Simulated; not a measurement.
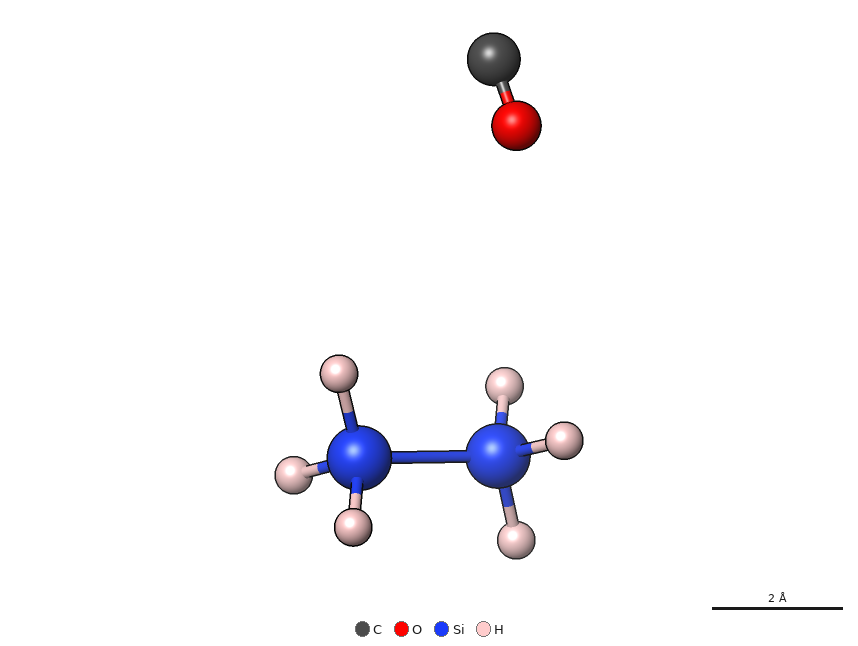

Simulated data, not a measurement (program: the program).

The picture shows a molecular structure as a ball-and-stick model.

Geometry: a pair of rigid molecules at a changed separation.

What does the picture show?

It has 10 atoms: 1 carbon, 6 hydrogen, 1 oxygen and 2 silicon (CH6OSi2). SMILES: `[C-]#[O+].[SiH3][SiH3]`. Judged by distances it falls into 2 fragments: CO, Si2H6. It has no ring. Among its groups: Si–H bond. Coordination: 2 Si tetrahedral.

Time and hardware: the PBE-D4/def2-TZVPPD run behind this (10 atoms in its input) needed 1.9 s of wall time on 4 threads of Arm Neoverse V2. The host was shared, so the time is rough. The program was a development build.
